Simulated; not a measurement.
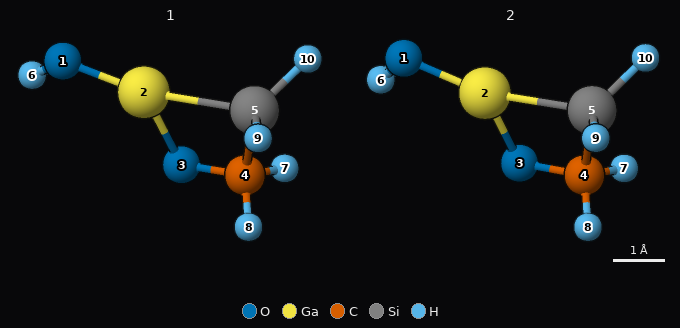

Two geometries of CH₅GaO₂Si, drawn at one scale. One is the start of a relaxation, the other its converged end. A ball-and-stick model, seen from a free direction.

Theory: RKS PBE0-D4/def2-TZVP. (force threshold 0.005 eV/Å; at most 150 steps)

Question: Which of the two is the end point?

Answer: Structure 2 is the relaxed one. The start comes from GFN2-xTB. The largest move after the best rigid fit is that of H6, 0.19 Å. By element the largest moves are H 0.19 Å, O 0.08 Å, Si 0.06 Å, Ga 0.03 Å, C 0.01 Å. Among the contacts that change: Ga2–Si5 2.450 → 2.373 Å, Ga2–O3 1.902 → 1.839 Å, O3–C4 1.402 → 1.428 Å, C4–Si5 1.943 → 1.924 Å. Among the angles between lasting bonds that change: Ga2–O1–H6 129.1° → 113.3°, O1–Ga2–Si5 163.3° → 160.0°, O3–C4–Si5 107.6° → 105.0°. After 7 accepted moves (8 points after the start) the energy has fallen by 0.143 eV. Largest force component: 1.1 eV/Å at the start, 0.004 eV/Å at the end. The line search rejected the trial step at point 4 of the run, counted from 0. Cost: 21 s on 4 threads of Intel Xeon 6975P-C (shared host).
